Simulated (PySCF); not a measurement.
# C₅H₁₄O₂Si (SMILES CC[C@](C)(CO)O[SiH3]): what the fields show

```xyz
22

C    -2.3014   -0.2655   -0.5772
C    -0.8099   -0.2841   -0.8853
C     0.1018    0.2125    0.2470
C    -0.1026   -0.5666    1.5427
C    -0.0922    1.7228    0.5021
O     0.2220    2.4837   -0.6312
O     1.4434    0.1019   -0.1837
Si    2.4277   -1.1359   -0.5066
H    -2.5369   -0.8928    0.2786
H    -2.6464    0.7454   -0.3785
H    -2.8505   -0.6444   -1.4363
H    -0.6148    0.3430   -1.7583
H    -0.5020   -1.3031   -1.1301
H    -1.0471   -0.2971    2.0055
H    -0.0893   -1.6353    1.3429
H     0.7047   -0.3324    2.2327
H     0.5475    2.0135    1.3491
H    -1.1293    1.9445    0.7555
H     1.0758    2.1619   -0.9510
H     3.6152   -0.3794   -0.8754
H     1.9370   -1.9761   -1.6038
H     2.6367   -1.9970    0.6605
```

Geometry: GFN2-xTB.

All numbers below come from PySCF 2.14.0, PBE0/pcSseg-1, SCF density, gas phase, non-relativistic.

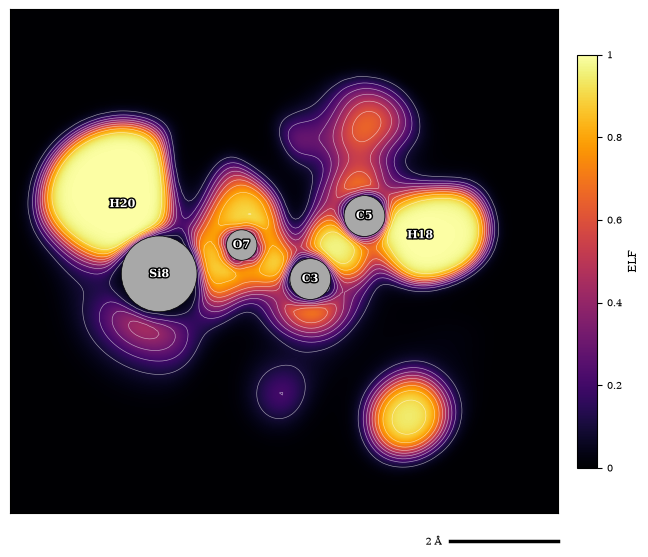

Figure 1. ELF on the plane of atoms O7, Si8 and H20. Grey discs cover the atomic cores.

### Describe what can be read from this map.

- Atoms in the plane: C, O, Si and H.
- C–O (1.41 Å): the ELF peaks at about 0.90 between the atoms: a polar covalent bond.
- C–C (1.54 Å): the ELF peaks at about 0.95 between the atoms; a shared electron pair.
- Si–O (1.61 Å): the ELF peaks at about 0.85 between the atoms (a short, strongly polar bond).
- C–H (1.09 Å): the ELF climbs to about 1 towards the hydrogen, as it does in any bond to H; an ordinary covalent bond to hydrogen.
- Si–H (1.46 Å): the ELF climbs to about 1 towards the hydrogen.
- The ELF also peaks beside O7, away from the bonds: lone-pair regions.

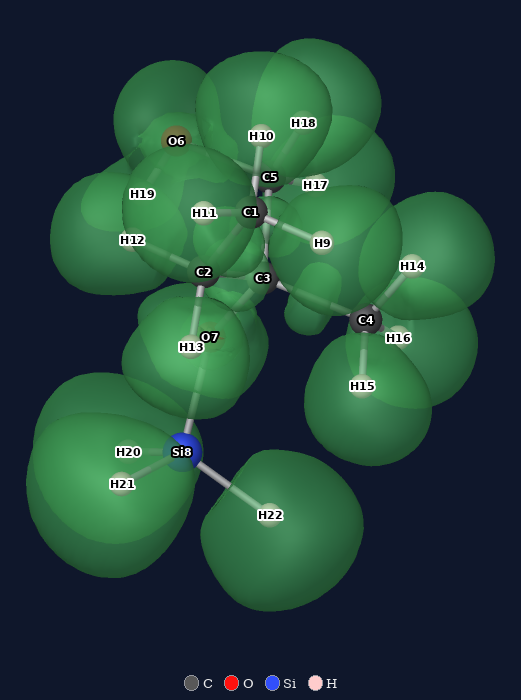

Figure 2. Isosurface of the ELF at 0.75 (green), seen at an oblique angle. Core shells and regions of very low density are left out.

### Where are the electrons localised?

The surface consists of four regions between bonded C–C atoms (shared pairs), 13 regions around hydrogen nuclei, one region on O in which the atom's valence shell and bonds are merged and one joined region spread over several atoms (H, O), in which their bonds and any lone pairs are merged.


C–O (1.40 Å): the ELF peaks at about 0.90 between the atoms (a polar covalent bond). C–C (1.52 Å): the ELF peaks at about 0.95 between the atoms (localised, covalent bonding).

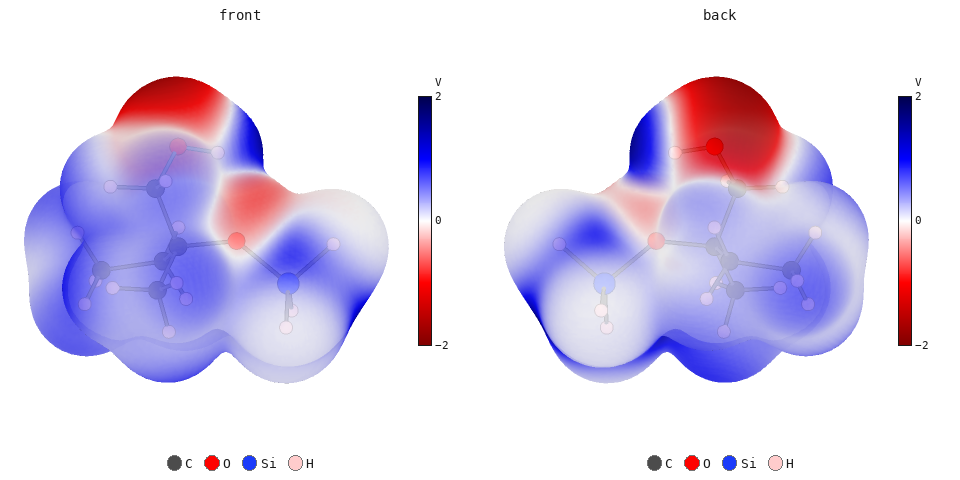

Figure 3. The molecular electrostatic potential painted on the density surface at 0.002 e/bohr³, seen from the front and from behind; the colour scale runs from red (negative) to blue (positive).

### Describe the electrostatic potential map.

The most negative region (about −1.8 V) lies over O6, the most positive (about +1.5 V) over Si8 and H19. O6 is a likely acceptor of a hydrogen bond.

### What dipole moment does the calculation give?

Its dipole moment is 2.06 D.

Cost: the PBE0/pcSseg-1 NMR shielding run behind this (22 atoms in its input) needed 99 s on one thread of Arm Neoverse N1, with a peak memory of 1 GiB. The host was shared, so the time is rough.
